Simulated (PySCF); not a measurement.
# CH6AsB: the cost of one run

Programs: PySCF 2.14.0, with density-fitted response routines of our own. Each step states its level of theory. These are calculated values for one molecule in the gas phase, unless marked as measured. Atoms count from 0, in the outputs and in this text.

## 1. Starting geometry

9 atoms, charge 0, multiplicity 1; geometry from: GFN2-xTB. The atoms were then displaced at random by about 0.01 Å, so the start is not that level's minimum.

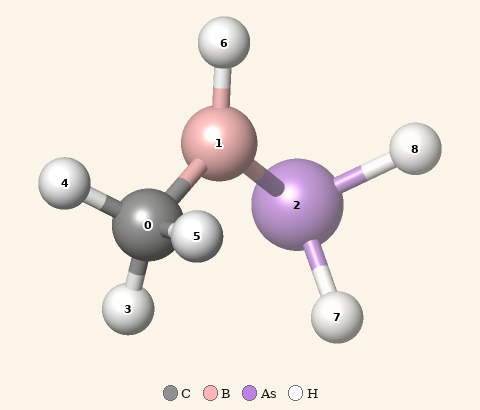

The starting geometry (carbon grey, boron pink, arsenic purple, hydrogen white), atoms numbered.

## 2. Optimising the geometry at PBE0-D3(BJ)/def2-SVP

The job: settings as JSON, then the geometry in Å.

```
{"job": {"xc": "PBE0", "basis": "def2-SVP", "d3": "d3bj", "grid": 1, "shake": 0.01, "kind": "geom"}, "charge": 0, "multiplicity": 1}
C     -1.174880    -0.412050    -0.161080
B     -0.068400     0.662960     0.100010
As     1.790680     0.412920    -0.557600
H     -0.908940    -1.139440    -0.913930
H     -2.149370     0.058490    -0.456100
H     -1.390970    -0.913820     0.767410
H     -0.342900     1.658000     0.663220
H      1.872860    -1.055840    -0.281330
H      2.429750     0.711630     0.805670
```

Started as:

```sh
$ OMP_NUM_THREADS=1 python probes_run.py task.json out
```

This one command runs all jobs of the session in turn.

Q: Estimate the wall time and peak memory of this first job on 1 thread of Arm Neoverse N1, shared host.

About 23 s, with a peak of 0.37 GiB.
